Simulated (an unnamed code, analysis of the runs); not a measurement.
# From contact to tunnelling in a linear Hf chain, part 4 of 5

Wanted: the passage from contact to tunnelling in a linear Hf chain.

unnamed code; DFT PBE, plane waves, PAW; relaxation of a chain's period (the session's first sound run).

So far, conductance of the junction (G₀): step 4 (transmission between the leads, stretch of the bond -0.2 Å) 4.10; step 5 (stretch of the bond 0.3 Å) 3.87; step 7 (stretch of the bond 0.7 Å) 2.02; step 8 (stretch of the bond 1.2 Å) 1.15; step 9 (stretch of the bond 1.8 Å) 0.741.

## Step 10: Landauer integrals

This step: Landauer integrals over the computed T(E), interpolated linearly between its energies (analysis of the runs above).

This step gave:

```
conductance at 300 K, interpolated from T(E) : 0.7371 G₀
thermopower at 300 K                         : -7.700 μV/K
Lorenz number over L0                        : 1.017
spin polarisation of the transmission        : 1.814 %
```

T(E) held rigid; rough near sharp steps of T(E). Conductance at 300 K against shift of the leads' level:

```tsv
shift of the leads' level (eV)	conductance at 300 K (G₀)
-1.50	0.565
-1.25	0.643
-1.00	0.639
-0.75	0.590
-0.50	0.690
-0.25	0.630
0.00	0.737
0.25	0.995
0.50	1.29
0.75	1.14
1.00	1.12
1.25	0.951
1.50	0.878
```

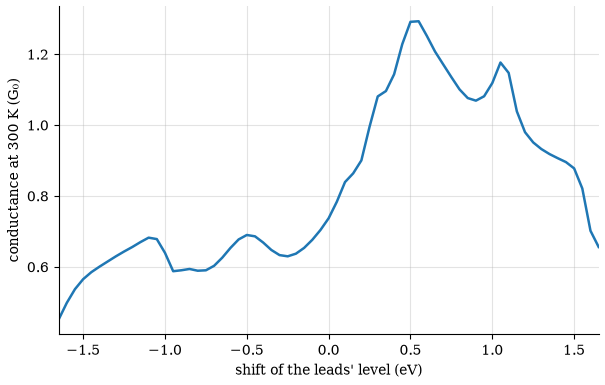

Conductance at 300 K, plotted against shift of the leads' level.

T(E) held rigid; rough near sharp steps of T(E). The thermopower at 300 K by shift of the leads' level:

```tsv
shift of the leads' level (eV)	thermopower at 300 K (μV/K)
-1.6	-12.6
-1.4	-3.68
-1.2	-2.91
-1.0	11.1
-0.8	0.485
-0.6	-5.77
-0.4	4.25
-0.2	-2.73
0.0	-7.70
0.2	-10.3
0.4	-8.79
0.6	5.05
0.8	3.95
1.0	-6.03
1.2	6.29
1.4	1.87
1.6	18.8
```

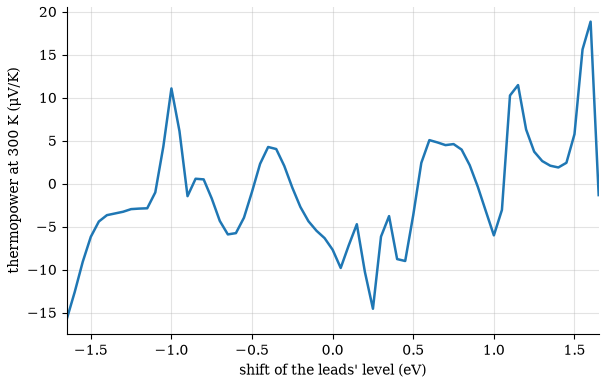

Thermopower at 300 K, plotted against shift of the leads' level.

The two levels move by half the bias each and T(E) is held rigid. The current from the zero-bias T(E) by bias:

```tsv
bias (V)	current from the zero-bias T(E) (μA)
0.000	0
0.100	5.73
0.200	11.5
0.300	17.4
0.400	23.3
0.500	29.4
0.600	35.9
0.700	42.6
0.800	49.5
0.900	56.7
1.000	64.3
1.100	72.0
1.200	79.5
1.300	86.7
1.400	93.7
1.500	100
1.600	107
1.700	114
1.800	120
1.900	126
2.000	133
```

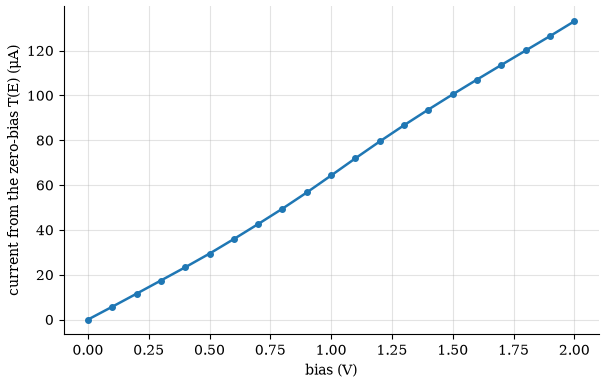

Current from the zero-bias T(E), plotted against bias.

The thermopower is -7.70 μV/K. The Lorenz ratio is 1.02, where the Wiedemann-Franz law gives 1. Moving the level by up to 0.1 eV either way gives -9.8 to -5.5 μV/K.

## Step 11: The open system, stretch of the bond 2.5 Å

This step: DFT PBE, plane waves, PAW; transmission of a junction in a chain (unnamed code).

The bond is now opened by 2.5 Å, the other bonds kept.

The cell differs from the one that the last finished run ended in (c 33.003 → 33.703 Å).

Contents of input.yaml:

```yaml
crystal:
  lattice:
    - [7.5, 0.0, 0.0]
    - [0.0, 7.5, 0.0]
    - [0.0, 0.0, 33.7029102285]
  atoms:
    - { symbol: Hf, position: [0.5, 0.5, 0.0], spin: 0.17 }
    - { symbol: Hf, position: [0.5, 0.5, 0.077151869], spin: 0.17 }
    - { symbol: Hf, position: [0.5, 0.5, 0.154303738], spin: 0.17 }
    - { symbol: Hf, position: [0.5, 0.5, 0.231455607], spin: 0.17 }
    - { symbol: Hf, position: [0.5, 0.5, 0.308607476], spin: 0.17 }
    - { symbol: Hf, position: [0.5, 0.5, 0.385759346], spin: 0.17 }
    - { symbol: Hf, position: [0.5, 0.5, 0.537088785], spin: 0.17 }
    - { symbol: Hf, position: [0.5, 0.5, 0.614240654], spin: 0.17 }
    - { symbol: Hf, position: [0.5, 0.5, 0.691392524], spin: 0.17 }
    - { symbol: Hf, position: [0.5, 0.5, 0.768544393], spin: 0.17 }
    - { symbol: Hf, position: [0.5, 0.5, 0.845696262], spin: 0.17 }
    - { symbol: Hf, position: [0.5, 0.5, 0.922848131], spin: 0.17 }
magnetization:
  spin_polarized: true
kpoints:
  mp_grid: { grid: [1, 1, 4] }
scf:
  occupations: { method: fermi_dirac, width: 0.05 }
hamiltonian:
  xc: pbe
output:
  transmission:
    e_range: [-2, 2]
    de: 0.035
    kmesh: [1, 1]
    reduced_basis: true
    leads: [[11, 0]]
  dos: { projected: true, e_range: [-4, 3] }
  write_potential: true
  write_density: true
  volumetric_format: npy
```

On the command line:

```bash
$ dft run input.yaml --threads 4 --pin off --max-ram 8192MiB --backend cpu --events-out ev --progress --plain --runs-dir out
```

Numbers of over 12 decimals in the logs are rounded to 6 here.

Log:

```text
[...]
Crystal: 12 atoms, lattice volume = 1895.789 Å³
Basis set: ecut = 420 eV, 37081 PW (Γ)
Bands: 189, of which v1, the nominal top of the filled ones, is band 156 counted from 1 (155 counted from 0)
Symmetry: 16 space group operations
[...]
k-points: 3 of 4
[...]
Starting moments: Σ|m| = 2.04 μB on 12 of 12 sites
[...]
filled         : 45.7 meV under the level at which it is neutral
    channels       : 4.000000e0 up, 4.000000e0 down
[...]
junction   : crystal 0 to crystal 0, -0.60 to 30.50 Å
    transmission   : 3.726342e-1 up, 3.115934e-1 down
[...]
conductance    : 4.7750e13 S/m² at 300 K (4.7747e13 on every other energy)
[...]
resistance     : 1.9188e-2 Ω µm² beyond half of each lead's own
[key lines of the parts left out:]
SCF converged after 20 iterations
Magnetization: 5.0737 μB (158.5369 up, 153.4631 down)
Free energy (F): -188604.877036 eV
Fermi energy:    0.064218 eV
```

The job ended after 4.3 min (4 threads of Arm Neoverse V2, shared host; peak memory 6.1 GiB).

The transmission by energy, zero at the Fermi level:

```tsv
energy (eV)	spin up	spin down
-2.000	0.0773	0.0640
-1.790	0.0479	0.117
-1.615	0.0451	0.283
-1.405	0.0643	0.634
-1.335	0.0794	0.661
-1.195	0.134	0.514
-0.985	0.290	0.225
-0.810	0.394	0.134
-0.600	0.462	0.109
-0.530	0.470	0.113
-0.390	0.409	0.134
-0.215	0.349	0.191
-0.005	0.373	0.312
0.205	0.461	0.469
0.415	0.560	0.653
0.590	0.614	0.789
0.730	0.644	0.759
0.800	0.640	0.765
1.010	0.625	0.832
1.080	0.633	0.908
1.185	0.607	0.807
1.395	0.582	0.783
1.605	0.586	0.107
1.815	0.914	0.451
1.920	1.00	0.585
```

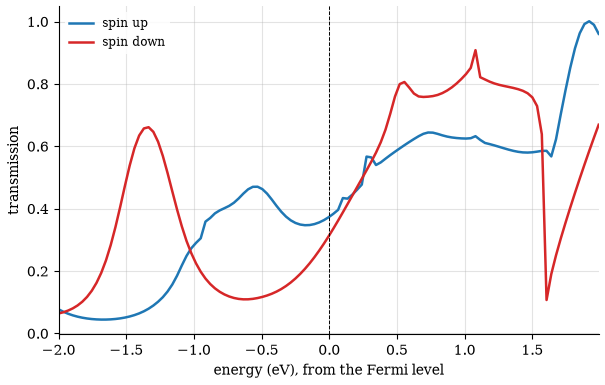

Transmission, plotted against energy.

The conductance is 0.347 G₀, with 4 spin-up and 4 spin-down channels open in the lead. The conductance is 0.47 times that of the last run that gave one. The lead's Hamiltonian steps by 182.1 meV, which the program calls too much for a lead. The largest term of the program's error estimate is 52 %.

## Step 12: The open system, stretch of the bond 3.3 Å

The bond is now opened by 3.3 Å, the other bonds kept.

The cell differs from the one that the last finished run ended in (c 33.703 → 34.503 Å).

input.yaml, the sections that differ from step 11:

```yaml
crystal:
  lattice:
    - [7.5, 0.0, 0.0]
    - [0.0, 7.5, 0.0]
    - [0.0, 0.0, 34.5029102285]
  atoms:
    - { symbol: Hf, position: [0.5, 0.5, 0.0], spin: 0.17 }
    - { symbol: Hf, position: [0.5, 0.5, 0.075362991], spin: 0.17 }
    - { symbol: Hf, position: [0.5, 0.5, 0.150725982], spin: 0.17 }
    - { symbol: Hf, position: [0.5, 0.5, 0.226088974], spin: 0.17 }
    - { symbol: Hf, position: [0.5, 0.5, 0.301451965], spin: 0.17 }
    - { symbol: Hf, position: [0.5, 0.5, 0.376814956], spin: 0.17 }
    - { symbol: Hf, position: [0.5, 0.5, 0.547822053], spin: 0.17 }
    - { symbol: Hf, position: [0.5, 0.5, 0.623185044], spin: 0.17 }
    - { symbol: Hf, position: [0.5, 0.5, 0.698548035], spin: 0.17 }
    - { symbol: Hf, position: [0.5, 0.5, 0.773911026], spin: 0.17 }
    - { symbol: Hf, position: [0.5, 0.5, 0.849274018], spin: 0.17 }
    - { symbol: Hf, position: [0.5, 0.5, 0.924637009], spin: 0.17 }
# magnetization, kpoints, scf, hamiltonian, output: as in step 11
```

Log:

```text
[...]
Crystal: 12 atoms, lattice volume = 1940.789 Å³
Basis set: ecut = 420 eV, 37955 PW (Γ)
Bands: 189, of which v1, the nominal top of the filled ones, is band 156 counted from 1 (155 counted from 0)
Symmetry: 16 space group operations
[...]
k-points: 3 of 4
[...]
Starting moments: Σ|m| = 2.04 μB on 12 of 12 sites
[...]
filled         : 45.3 meV under the level at which it is neutral
    channels       : 4.000000e0 up, 4.000000e0 down
[...]
junction   : crystal 0 to crystal 0, -0.60 to 31.30 Å
    transmission   : 1.206522e-1 up, 8.761052e-2 down
[...]
conductance    : 1.4581e13 S/m² at 300 K (1.4584e13 on every other energy)
[...]
resistance     : 6.6790e-2 Ω µm² beyond half of each lead's own
[key lines of the parts left out:]
SCF converged after 39 iterations
Magnetization: 5.3014 μB (158.6507 up, 153.3493 down)
Free energy (F): -188604.793049 eV
Fermi energy:    -0.003355 eV
```

Wall time 5.5 min (4 threads); peak memory 6.2 GiB.

Table of transmission by energy, zero at the Fermi level:

```tsv
energy (eV)	spin up	spin down
-2.0000	0.0148	0.0110
-1.7550	0.00942	0.0244
-1.5100	0.0112	0.107
-1.2650	0.0244	0.183
-0.9850	0.0791	0.0544
-0.7400	0.130	0.0288
-0.4950	0.136	0.0280
-0.2500	0.107	0.0445
-0.0050	0.121	0.0876
0.2400	0.171	0.165
0.4850	0.237	0.274
0.7650	0.293	0.353
1.0100	0.318	0.422
1.2550	0.327	0.447
1.5000	0.352	0.427
1.7450	0.622	0.131
```

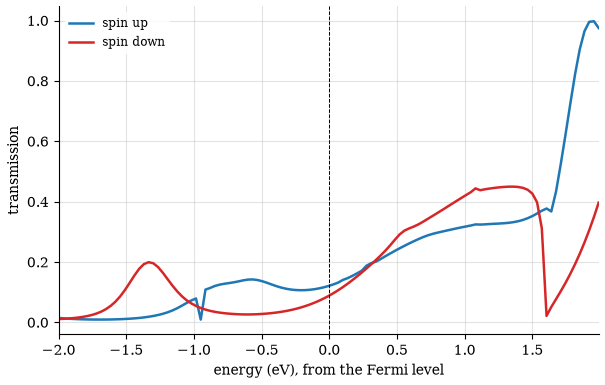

Transmission, plotted against energy.

The conductance is 0.106 G₀, with 4 spin-up and 4 spin-down channels open in the lead. The conductance is 0.31 times that of the last run that gave one. The lead's Hamiltonian steps by 184.7 meV, which the program calls too much for a lead. The largest term of the program's error estimate is 67 %.

## Step 13: Transmission between the leads, stretch of the bond 4.2 Å

The bond is now opened by 4.2 Å, the other bonds kept.

The cell differs from the one that the last finished run ended in (c 34.503 → 35.403 Å).

input.yaml, the sections that differ from step 12:

```yaml
crystal:
  lattice:
    - [7.5, 0.0, 0.0]
    - [0.0, 7.5, 0.0]
    - [0.0, 0.0, 35.4029102285]
  atoms:
    - { symbol: Hf, position: [0.5, 0.5, 0.0], spin: 0.17 }
    - { symbol: Hf, position: [0.5, 0.5, 0.07344714], spin: 0.17 }
    - { symbol: Hf, position: [0.5, 0.5, 0.146894281], spin: 0.17 }
    - { symbol: Hf, position: [0.5, 0.5, 0.220341421], spin: 0.17 }
    - { symbol: Hf, position: [0.5, 0.5, 0.293788562], spin: 0.17 }
    - { symbol: Hf, position: [0.5, 0.5, 0.367235702], spin: 0.17 }
    - { symbol: Hf, position: [0.5, 0.5, 0.559317157], spin: 0.17 }
    - { symbol: Hf, position: [0.5, 0.5, 0.632764298], spin: 0.17 }
    - { symbol: Hf, position: [0.5, 0.5, 0.706211438], spin: 0.17 }
    - { symbol: Hf, position: [0.5, 0.5, 0.779658579], spin: 0.17 }
    - { symbol: Hf, position: [0.5, 0.5, 0.853105719], spin: 0.17 }
    - { symbol: Hf, position: [0.5, 0.5, 0.92655286], spin: 0.17 }
# magnetization, kpoints, scf, hamiltonian, output: as in step 12
```

Log:

```text
[...]
Crystal: 12 atoms, lattice volume = 1991.414 Å³
Basis set: ecut = 420 eV, 38975 PW (Γ)
Bands: 189, of which v1, the nominal top of the filled ones, is band 156 counted from 1 (155 counted from 0)
Symmetry: 16 space group operations
[...]
k-points: 3 of 4
[...]
Starting moments: Σ|m| = 2.04 μB on 12 of 12 sites
[...]
filled         : 45.5 meV under the level at which it is neutral
    channels       : 4.000000e0 up, 4.000000e0 down
[...]
junction   : crystal 0 to crystal 0, -0.60 to 32.20 Å
    transmission   : 2.775817e-2 up, 1.941560e-2 down
[...]
conductance    : 3.3124e12 S/m² at 300 K (3.3130e12 on every other energy)
[...]
resistance     : 3.0009e-1 Ω µm² beyond half of each lead's own
[key lines of the parts left out:]
SCF converged after 41 iterations
Magnetization: 5.4136 μB (158.7068 up, 153.2932 down)
Free energy (F): -188604.765994 eV
Fermi energy:    -0.079167 eV
```

Elapsed: 5.7 min, on 4 threads; peak memory 6.3 GiB.

The conductance is 0.0240 G₀, with 4 spin-up and 4 spin-down channels open in the lead. The conductance is 0.23 times that of the last run that gave one. The lead's Hamiltonian steps by 186.0 meV, which the program calls too much for a lead. The largest term of the program's error estimate is 78 %.

## Step 14: Comparing the runs

Times are for 4 threads of Arm Neoverse V2, shared host. Results by setting:

```tsv
no.	stretch of the bond (Å)	conductance at 300 K (G₀)	time	memory (GiB)
1	-0.2	4.105	4 min	5.6
2	0.3	3.869	4.2 min	5.7
3	0.7	2.022	4.2 min	5.8
4	1.2	1.151	4.4 min	5.9
5	1.8	0.7411	4.1 min	6.0
6	2.5	0.3467	4.3 min	6.1
7	3.3	0.1059	5.5 min	6.2
8	4.2	0.02405	5.7 min	6.3
```

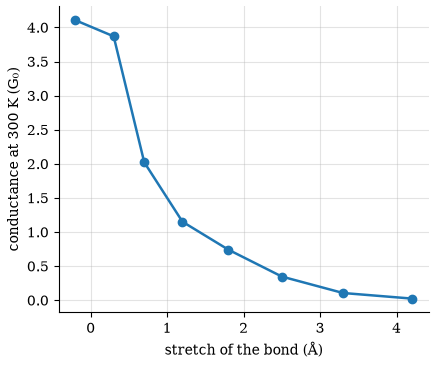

The series as plots.

The runs together, line spin up. Table of transmission, spin up by energy, zero at the Fermi level:

```tsv
energy (eV)	-0.2	0.3	1.2	1.8	3.3	4.2
-2.0000	0.998	1.000	0.639	0.272	0.0148	0.00205
-1.7550	1.000	0.996	0.400	0.159	0.00942	0.00141
-1.5100	0.993	0.987	0.398	0.166	0.0112	0.00180
-1.2650	2.39	1.79	0.611	0.301	0.0244	0.00425
-0.9850	3.30	2.90	1.34	0.731	0.0791	0.0152
-0.7400	3.69	3.26	1.34	0.832	0.130	0.0270
-0.4950	3.82	3.59	2.03	1.05	0.136	0.0273
-0.2500	3.83	3.64	1.35	0.767	0.107	0.0229
-0.0050	4.41	4.11	1.11	0.745	0.121	0.0278
0.1000	4.65	4.34	2.06	0.998	0.141	0.0332
0.2400	5.61	5.24	1.29	0.864	0.171	0.0430
0.4850	5.73	5.44	1.57	0.975	0.237	0.0665
0.5900	5.77	5.51	1.78	1.02	0.261	0.0772
0.6250	5.78	5.51	1.86	1.04	0.269	0.0807
0.7650	5.73	5.34	1.69	1.05	0.293	0.0943
1.0100	5.55	4.96	1.34	0.920	0.318	0.115
1.2550	3.52	2.99	1.05	0.839	0.327	0.131
1.5000	3.06	2.50	0.930	0.766	0.352	0.158
1.6050	2.59	2.17	0.871	0.739	0.377	0.180
1.7450	2.54	2.07	0.899	0.842	0.622	0.367
```

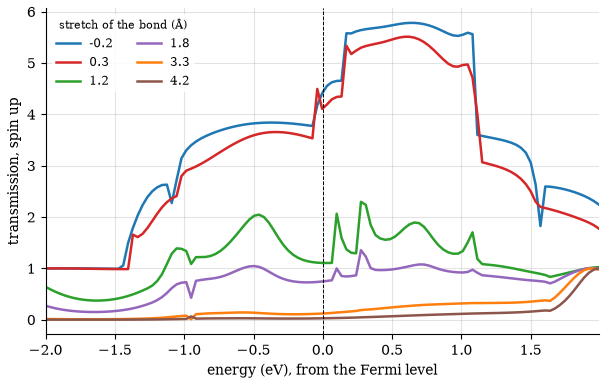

Transmission, spin up against energy.

## Step 15: The trend

This step: exponential fit of the tunnelling conductance (analysis of the runs above).

A straight line through the logarithm tests for exponential decay.

Conductance of the junction against stretch of one bond:

```tsv
stretch of one bond (Å)	conductance of the junction (G₀)
1.800	0.741
2.500	0.347
3.300	0.106
4.200	0.0240
```

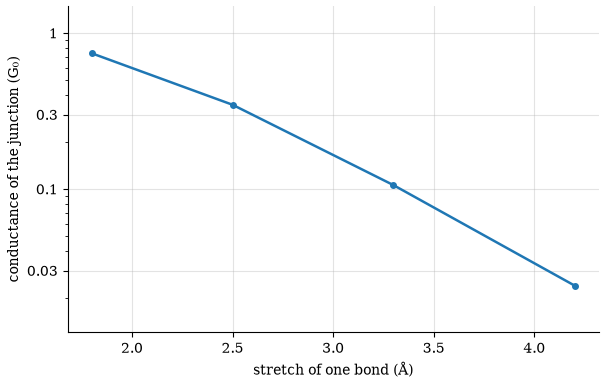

Conductance of the junction, plotted against stretch of one bond.

Least-squares line through the logarithm of the conductance of the junction (ln values against stretch of one bond). The fit:

```tsv
slope	intercept	r.m.s. residual	points
-1.441	2.417	0.1097	4
```

By hand, from the two widest gaps: β = ln(0.106 / 0.0240) / 0.9 Å = 1.65 per Å. With G ∝ exp(−2κd), κ = 0.823 Å⁻¹, and a flat barrier of ħ²κ²/2m = 3.81 eV·Å² × κ² = 2.58 eV would give it.

[end of part 4 of 5]

[Logs are printed without paths, hosts, clocks, repeated set-up lines and the standing remarks that a program may print on its own settings, such as how far it seeks lower states.]

[Hosts, paths, dates, database ids (printed as entryN), source tags and the programs' standing remarks are cut or masked in the printed files.]
